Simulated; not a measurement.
# C$_{2}$H$_{6}$GaN (Ga(CNMe)H3): what the fields show

```xyz
10

Ga   -0.0015    0.0029   -2.4382
C    -0.0047    0.0040   -0.3445
N     0.0005   -0.0005    0.8228
C     0.0015   -0.0028    2.2333
H    -1.0337   -0.0137    2.6042
H     0.5107    0.8984    2.6047
H     0.5283   -0.8950    2.6018
H     1.5525    0.0044   -2.6889
H    -0.7788    1.3460   -2.7006
H    -0.7748   -1.3439   -2.6946
```

Geometry: r2SCAN-D4/def2-SVP; not at a stationary point (largest force 1.8 eV/Å).

All numbers below come from RKS PBE0-D4/def2-TZVP.

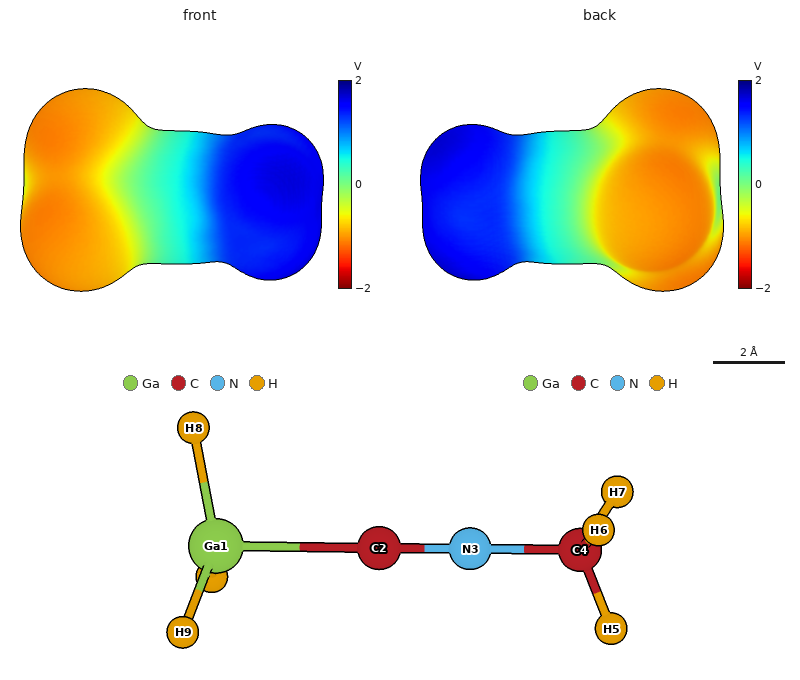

Figure 1. The electrostatic potential painted on the density surface at 0.001 e/bohr³, seen from the front and from behind; red is negative and blue positive. The bare structure is drawn below in the same view.

**Where is the surface potential most negative and most positive?**

The most negative region (about −1.1 V) lies over H8, H9 and H10, the most positive (about +1.7 V) over H5, H6 and H7.

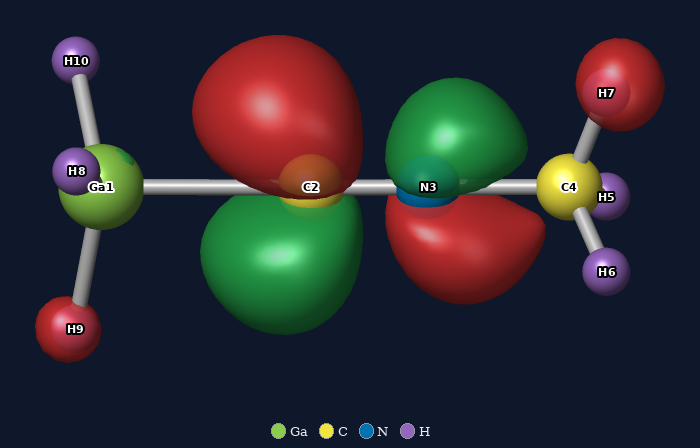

Figure 2. The LUMO at ±0.15 Å⁻³ᐟ² (green and red are the two phases), seen from one side.

**Where does this orbital lie, and at what energy?**

Its weight (Hirshfeld) is mainly on C2 (about 45 %), N3 (about 25 %), Ga1 (about 10 %) and C4 (about 5 %); π-antibonding (π*) across C2–N3. It is one of a degenerate set, so its orientation is arbitrary. Its energy is −0.82 eV.

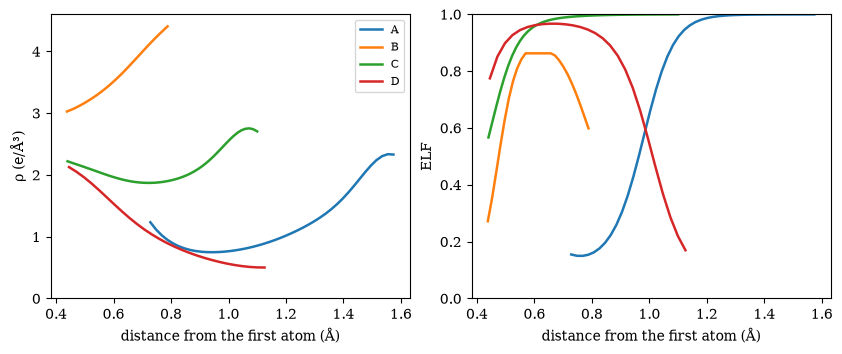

Figure 3. Total electron density and electron localisation function along straight lines between neighbouring atoms. The curves leave out the atomic cores.

**Which curve belongs to which contact (C–Ga, C–H, C–N and Ga–H)? The first atom named is at distance zero.**

Curve A: Ga–H (1.57 Å): ρ at the midpoint is about 0.95 e/Å³; the ELF climbs to about 1 towards the hydrogen. Curve B: C–N (1.17 Å): ρ at the midpoint is about 3.4 e/Å³; the ELF peaks at about 0.85 between the atoms (a multiple bond). Curve C: C–H (1.10 Å): ρ at the midpoint is about 2 e/Å³; the ELF climbs to about 1 towards the hydrogen (a covalent bond by its length). Curve D: C–Ga (2.09 Å): ρ is about 0.52 e/Å³ halfway; the ELF peaks at about 0.95 in the valence shell of C, 0.7 Å from its nucleus, and is about 0.35 at the midpoint.

Timing: the PBE0-D4/def2-TZVP single point behind this (10 atoms in its input) took 2.6 s (wall time) on 4 threads of Arm Neoverse V2. Command: `dft run in.yaml --threads 4 --pin off --events-out ev --progress --plain --max-ram 3916MiB`. The host was shared, so the time is rough. The program was a development build.
